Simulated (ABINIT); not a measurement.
# Run report: PdRhC₂, positron calculation (part 1 of 2)

PdRhC₂ (4 atoms in the cell), computed with Kohn-Sham DFT of a periodic cell, PBEsol, JTH PAW PBE v2.0, no spin polarisation (ABINIT 10.8.3).

The structure was made by swapping elements on the sites of another compound; it need not be a known phase.

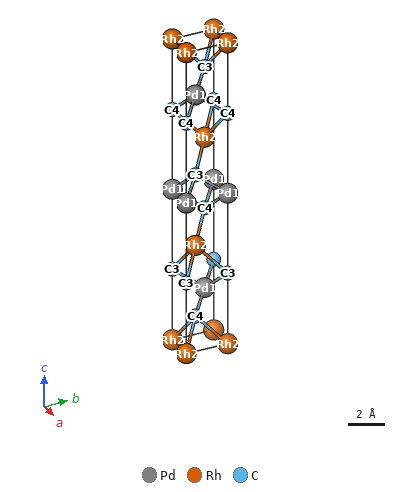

**Figure 1.** The input geometry (ball-and-stick view of the cell 3 times as large as that of the calculation, set on its symmetry axes, seen slightly off an axis; atoms are numbered from 1 in the order of the input). An atom can appear more than once, as a periodic image.

## Input file
```
# Datasets
ndtset 2

# Pseudopotentials
pp_dirpath "./"
pseudos "Pd.GGA_PBE-JTH.xml, Rh.GGA_PBE-JTH.xml, C.GGA_PBE-JTH.xml"

# Structure
acell 3*1.0 Angstrom
rprim
     1.6007634600     0.9242012100     5.7634247500
    -1.6007634600     0.9242012100     5.7634247500
     0.0000000000    -1.8484024300     5.7634247500
ntypat 3
znucl 46 45 6
natom 4
typat 1 2 3 3
xred
            1/2            1/2            1/2
            0.0            0.0            0.0
   0.2346300000   0.2346300000   0.2346300000
   0.7653700000   0.7653700000   0.7653700000

# Plane-wave basis
ecut 22.0
pawecutdg 44.0

# Exchange and correlation
ixc -116133

# SCF cycle
nstep 80

# Output
iomode 3
prteig 0
prtebands 0
prtwf 0

# Dataset 1: electrons
kptopt1 1
ngkpt1 7 7 7
nshiftk1 1
shiftk1 0.0 0.0 0.0
nband1 26
occopt1 3
tsmear1 0.00183747
tolvrs1 1.0e-10
prtden1 1

# Dataset 2: positron in the electrons' density
positron2 1
ixcpositron2 11
getden2 1
kptopt2 0
nkpt2 1
kpt2 0.0 0.0 0.0
nband2 1
occopt2 2
occ2 1.0
posocc2 1.0
toldfe2 1.0e-7
nline2 10
nnsclo2 2
optforces2 0
optstress2 0
prtden2 0
```

Command:
```bash
abinit run.abi > log 2>&1
```

## The program's output
```
.Version 10.8.3 of ABINIT
 DATASET    1 : space group R-3 m (#166); Bravais hR (rhombohedral)
================================================================================
 Values of the parameters that define the memory need for DATASET  1.
     intxc =       0    ionmov =       0      iscf =      17    lmnmax =      18
     lnmax =       6     mgfft =      50  mpssoang =       3    mqgrid =    3001
     natom =       4  nloc_mem =       2    nspden =       1   nspinor =       1
    nsppol =       1      nsym =      12    n1xccc =       1    ntypat =       3
    occopt =       3   xclevel =       2
       mpw =        1720          nfft =      125000          nkpt =          44
 PAW method is used; the additional fine FFT grid is defined by:
   mgfftf=        72    nfftf =    373248
================================================================================
================================================================================

 DATASET    2 : space group R-3 m (#166); Bravais hR (rhombohedral)
================================================================================
 Values of the parameters that define the memory need for DATASET  2.
     intxc =       0    ionmov =       0      iscf =      17    lmnmax =      18
     lnmax =       6     mgfft =      50  mpssoang =       3    mqgrid =    3001
     natom =       4  nloc_mem =       2    nspden =       1   nspinor =       1
    nsppol =       1      nsym =      12    n1xccc =       1    ntypat =       3
    occopt =       2   xclevel =       2
       mpw =         846          nfft =      125000          nkpt =           1
 PAW method is used; the additional fine FFT grid is defined by:
   mgfftf=        72    nfftf =    373248
================================================================================
================================================================================

--------------------------------------------------------------------------------
------------- Echo of variables that govern the present computation ------------
--------------------------------------------------------------------------------
 -outvars: echo values of preprocessed input variables --------
            acell      1.8897261259E+00  1.8897261259E+00  1.8897261259E+00 Bohr
              amu      1.06420000E+02  1.02905500E+02  1.20110000E+01
             ecut      2.20000000E+01 Hartree
           getden1          0
           getden2          1
              ixc     -116133
      ixcpositron1          1
      ixcpositron2         11
           jdtset        1    2
           kptopt1          1
           kptopt2          0
         kptrlatt        7    0    0      0    7    0      0    0    7
          kptrlen1     4.23500634E+01
          kptrlen2     3.00000000E+01
            natom           4
            nband1         26
            nband2          1
           ndtset           2
            ngfft          50      50      50
          ngfftdg          72      72      72
             nkpt1         44
             nkpt2          1
            nline1          4
            nline2         10
           nnsclo1          0
           nnsclo2          2
            nstep          80
             nsym          12
           ntypat           3
           occopt1          3
           occopt2          2
        optforces1          2
        optforces2          0
        optstress1          1
        optstress2          0
        pawecutdg      4.40000000E+01 Hartree
         positron1          0
         positron2          1
           prtden1          1
           prtden2          0
        prtebands           0
           prteig           0
            prtwf           0
            rprim      1.6007634600E+00  9.2420121000E-01  5.7634247500E+00
                      -1.6007634600E+00  9.2420121000E-01  5.7634247500E+00
                       0.0000000000E+00 -1.8484024300E+00  5.7634247500E+00
           shiftk1     0.00000000E+00  0.00000000E+00  0.00000000E+00
           shiftk2     5.00000000E-01  5.00000000E-01  5.00000000E-01
          spgroup         166
           toldfe1     0.00000000E+00 Hartree
           toldfe2     1.00000000E-07 Hartree
           tolvrs1     1.00000000E-10
           tolvrs2     0.00000000E+00
           tsmear1     1.83747000E-03 Hartree
           tsmear2     1.00000000E-02 Hartree
            typat      1  2  3  3
           useylm           1
           xangst      0.0000000000E+00 -5.0000001603E-09  8.6451371250E+00
                       0.0000000000E+00  0.0000000000E+00  0.0000000000E+00
                      -2.2636125399E-17 -2.3463000036E-09  4.0568170473E+00
                      -2.8543659730E-16 -7.6537000455E-09  1.3233457203E+01
            xcart      0.0000000000E+00 -9.4486309324E-09  1.6336941487E+01
                       0.0000000000E+00  0.0000000000E+00  0.0000000000E+00
                      -4.2776077556E-17 -4.4338644161E-09  7.6662731623E+00
                      -5.3939699520E-16 -1.4463396936E-08  2.5007609812E+01
             xred      5.0000000000E-01  5.0000000000E-01  5.0000000000E-01
                       0.0000000000E+00  0.0000000000E+00  0.0000000000E+00
                       2.3463000000E-01  2.3463000000E-01  2.3463000000E-01
                       7.6537000000E-01  7.6537000000E-01  7.6537000000E-01
            znucl       46.00000   45.00000    6.00000

================================================================================

 chkinp: Checking input parameters for consistency, jdtset=   1.

 chkinp: Checking input parameters for consistency, jdtset=   2.

================================================================================
== DATASET  1 ==================================================================

--- !DatasetInfo
iteration_state: {dtset: 1, }
dimensions: {natom: 4, nkpt: 44, mband: 26, nsppol: 1, nspinor: 1, nspden: 1, mpw: 1720, }
cutoff_energies: {ecut:  22.0, pawecutdg:  44.0, }
electrons: {nelect:   4.30000000E+01, charge:   0.00000000E+00, occopt:   3.00000000E+00, tsmear:   1.83747000E-03, }
meta: {optdriver: 0, ionmov: 0, optcell: 0, iscf: 17, paral_kgb: 0, }
...

 Real(R)+Recip(G) space primitive vectors, cartesian coordinates (Bohr,Bohr^-1):
 R(1)=  3.0250045  1.7464872 10.8912943  G(1)=  0.1652890  0.0954297  0.0306055
 R(2)= -3.0250045  1.7464872 10.8912943  G(2)= -0.1652890  0.0954297  0.0306055
 R(3)=  0.0000000 -3.4929744 10.8912943  G(3)=  0.0000000 -0.1908593  0.0306055
 Unit cell volume ucvol=  3.4524085E+02 bohr^3
 Angles (23,13,12)=  3.06716929E+01  3.06716929E+01  3.06716930E+01 degrees

 Coarse grid specifications (used for wave-functions):

 getcut: wavevector=  0.0000  0.0000  0.0000  ngfft=  50  50  50
         ecut(hartree)=     22.000   => boxcut(ratio)=   2.07255

 Fine grid specifications (used for densities):

 getcut: wavevector=  0.0000  0.0000  0.0000  ngfft=  72  72  72
         ecut(hartree)=     44.000   => boxcut(ratio)=   2.10816

--- Pseudopotential description ------------------------------------------------
- pspini: atom type   1  psp file is ./Pd.GGA_PBE-JTH.xml
 Pseudopotential format is: paw10
 basis_size (lnmax)=  6 (lmn_size= 18), orbitals=   0   0   1   1   2   2
 Spheres core radius: rc_sph= 2.51164926
 Shapefunction is SIN type: shapef(r)=[sin(pi*r/rshp)/(pi*r/rshp)]**2
 Radius for shape functions =  2.51164926
 Compensation charge density is not taken into account in XC energy/potential

- pspini: atom type   2  psp file is ./Rh.GGA_PBE-JTH.xml
 Pseudopotential format is: paw10
 basis_size (lnmax)=  6 (lmn_size= 18), orbitals=   0   0   1   1   2   2
 Spheres core radius: rc_sph= 2.21251062
 Shapefunction is SIN type: shapef(r)=[sin(pi*r/rshp)/(pi*r/rshp)]**2
 Radius for shape functions =  2.00372819
 Compensation charge density is not taken into account in XC energy/potential

- pspini: atom type   3  psp file is ./C.GGA_PBE-JTH.xml
 Pseudopotential format is: paw10
 basis_size (lnmax)=  4 (lmn_size=  8), orbitals=   0   0   1   1
 Spheres core radius: rc_sph= 1.50736703
 Shapefunction is SIN type: shapef(r)=[sin(pi*r/rshp)/(pi*r/rshp)]**2
 Radius for shape functions =  1.30052589
 Compensation charge density is not taken into account in XC energy/potential

   3.28105370E+03                                ecore*ucvol(ha*bohr**3)
--------------------------------------------------------------------------------

================================================================================

--- !BeginCycle
iteration_state: {dtset: 1, }
solver: {iscf: 17, nstep: 80, nline: 4, wfoptalg: 10, }
tolerances: {tolvrs: 1.00E-10, }
...

     iter   Etot(hartree)      deltaE(h)  residm     nres2
 ETOT  1  -237.13593321801    -2.371E+02 6.987E+01 6.126E+02
 ETOT  2  -251.59678891360    -1.446E+01 2.467E-01 5.170E+02
 ETOT  3  -251.48169200766     1.151E-01 2.857E-01 2.621E+02
 ETOT  4  -251.42096259377     6.073E-02 3.313E-02 6.912E+01
 ETOT  5  -251.42193192201    -9.693E-04 1.422E-02 4.916E+01
 ETOT  6  -251.41934446514     2.587E-03 4.020E-03 4.307E+01
 ETOT  7  -251.40571143859     1.363E-02 2.831E-03 7.820E+00
 ETOT  8  -251.40267666280     3.035E-03 1.026E-03 4.030E+00
 ETOT  9  -251.40100315015     1.674E-03 1.038E-03 9.005E-01
 ETOT 10  -251.40056794379     4.352E-04 3.519E-04 1.780E-01
 ETOT 11  -251.40053464707     3.330E-05 4.069E-04 2.595E-02
 ETOT 12  -251.40053011771     4.529E-06 1.185E-04 9.389E-03
 ETOT 13  -251.40052582933     4.288E-06 1.440E-04 5.856E-04
 ETOT 14  -251.40052640164    -5.723E-07 4.307E-05 5.786E-04
 ETOT 15  -251.40052635821     4.344E-08 5.273E-05 1.067E-04
 ETOT 16  -251.40052640759    -4.938E-08 1.552E-05 1.679E-05
 ETOT 17  -251.40052641479    -7.205E-09 1.924E-05 3.094E-06
 ETOT 18  -251.40052641432     4.757E-10 5.738E-06 8.174E-07
 ETOT 19  -251.40052641542    -1.105E-09 7.132E-06 1.770E-07
 ETOT 20  -251.40052641551    -8.538E-11 2.121E-06 2.775E-07
 ETOT 21  -251.40052641594    -4.316E-10 2.643E-06 7.033E-09
 ETOT 22  -251.40052641597    -3.195E-11 7.845E-07 5.545E-09
 ETOT 23  -251.40052641593     4.033E-11 9.814E-07 1.348E-09
 ETOT 24  -251.40052641587     5.500E-11 2.917E-07 3.615E-10
 ETOT 25  -251.40052641587     5.144E-12 3.656E-07 9.322E-11

 At SCF step   25       nres2   =  9.32E-11 < tolvrs=  1.00E-10 =>converged.

 Cartesian components of stress tensor (hartree/bohr^3)
  sigma(1 1)=  1.00931218E-03  sigma(3 2)=  1.65046297E-11
  sigma(2 2)=  1.00931225E-03  sigma(3 1)=  0.00000000E+00
  sigma(3 3)=  1.28050039E-03  sigma(2 1)=  0.00000000E+00

--- !ResultsGS
iteration_state: {dtset: 1, }
comment   : Summary of ground state results
lattice_vectors:
- [  3.0250045,   1.7464872,  10.8912943, ]
- [ -3.0250045,   1.7464872,  10.8912943, ]
- [  0.0000000,  -3.4929744,  10.8912943, ]
lattice_lengths: [  11.43771,   11.43771,   11.43771, ]
lattice_angles: [ 30.672,  30.672,  30.672, ] # degrees, (23, 13, 12)
lattice_volume:   3.4524085E+02
convergence: {deltae:  5.144E-12, res2:  9.322E-11, residm:  3.656E-07, diffor: null, }
etotal    :  -2.51400526E+02
entropy   :   0.00000000E+00
fermie    :   3.39101986E-01
cartesian_stress_tensor: # hartree/bohr^3
- [  1.00931218E-03,   0.00000000E+00,   0.00000000E+00, ]
- [  0.00000000E+00,   1.00931225E-03,   1.65046297E-11, ]
- [  0.00000000E+00,   1.65046297E-11,   1.28050039E-03, ]
pressure_GPa:  -3.2355E+01
xred      :
- [  5.0000E-01,   5.0000E-01,   5.0000E-01, Pd]
- [  0.0000E+00,   0.0000E+00,   0.0000E+00, Rh]
- [  2.3463E-01,   2.3463E-01,   2.3463E-01,  C]
- [  7.6537E-01,   7.6537E-01,   7.6537E-01,  C]
cartesian_forces: # hartree/bohr
- [ -0.00000000E+00,  -0.00000000E+00,  -0.00000000E+00, ]
- [ -0.00000000E+00,  -0.00000000E+00,  -0.00000000E+00, ]
- [  1.05784496E-17,  -5.42081910E-18,   3.02105766E-02, ]
- [ -1.05784496E-17,   5.42081910E-18,  -3.02105766E-02, ]
force_length_stats: {min:   0.00000000E+00, max:   3.02105766E-02, mean:   1.51052883E-02, }
...

 Integrated electronic density in atomic spheres:
 ------------------------------------------------
 Atom  Sphere_radius  Integrated_density
    1        2.51165         17.03562156
    2        2.21251         14.65389280
    3        1.50737          2.14202840
    4        1.50737          2.14202840

================================================================================

 ----iterations are completed or convergence reached----

 Mean square residual over all n,k,spin=   34.937E-11; max=  36.557E-08
 reduced coordinates (array xred) for    4 atoms
       0.500000000000      0.500000000000      0.500000000000
       0.000000000000      0.000000000000      0.000000000000
       0.234630000000      0.234630000000      0.234630000000
       0.765370000000      0.765370000000      0.765370000000
 rms dE/dt=  2.3266E-01; max dE/dt=  3.2903E-01; dE/dt below (all hartree)
    1       0.000000000000      0.000000000000      0.000000000000
    2       0.000000000000      0.000000000000      0.000000000000
    3      -0.329032281723     -0.329032281723     -0.329032281723
    4       0.329032281723      0.329032281723      0.329032281723
```

A run of the ABINIT calculation behind this (4 atoms in its input) took 9.8 min of wall time on one thread of Arm Neoverse N1. The host was shared with other jobs, which can slow a run.
